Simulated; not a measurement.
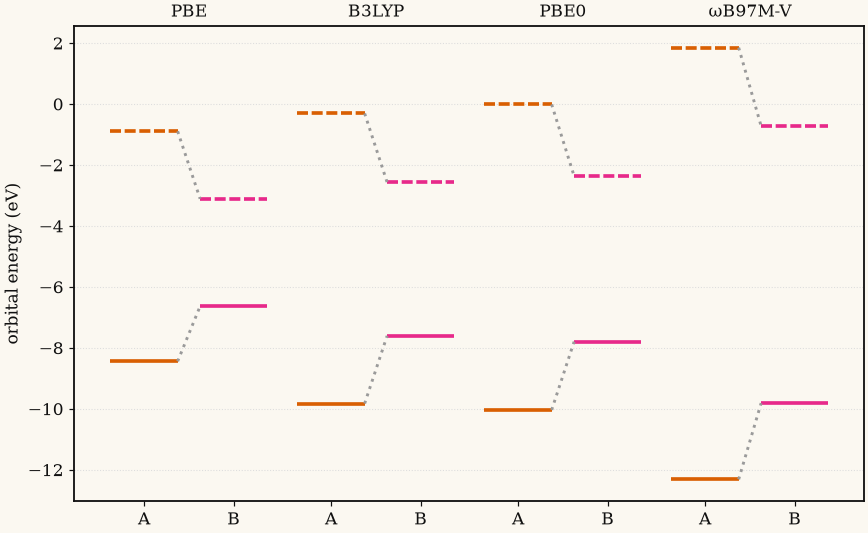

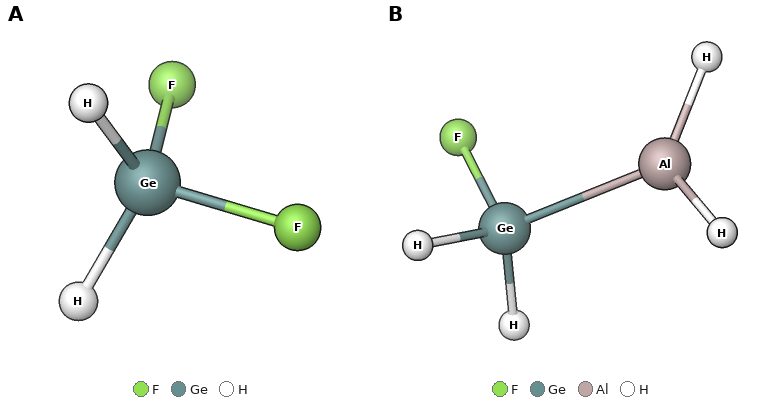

One change: A, GeH₂F₂ (SMILES [F][GeH2][F]), becomes B, AlGeH₄F (SMILES [F][GeH2][AlH2]). F on Ge is replaced by AlH₂. HOMO (solid) and LUMO (dashed) computed in def2-TZVPP at PBE0-D4/def2-TZVP geometries, both minima by their frequencies, gas phase. Empty levels above zero depend strongly on the basis.

### What does the change do to HOMO and LUMO?

PBE: the HOMO rises by 1.81 eV, the LUMO falls by 2.21 eV, and the separation goes from 7.55 to 3.53 eV. B3LYP: the HOMO rises by 2.22 eV, the LUMO falls by 2.26 eV, and the separation goes from 9.52 to 5.04 eV. PBE0: the HOMO rises by 2.24 eV, the LUMO falls by 2.35 eV, and the separation goes from 10.02 to 5.43 eV. ωB97M-V: the HOMO rises by 2.50 eV, the LUMO falls by 2.57 eV, and the separation goes from 14.17 to 9.09 eV.

### Do the functionals agree on the effect?

They agree on the direction for both levels; the HOMO shift lies between 1.81 and 2.50 eV and the LUMO shift between −2.57 and −2.21 eV, while the separations themselves differ by up to 6.6 eV between functionals.
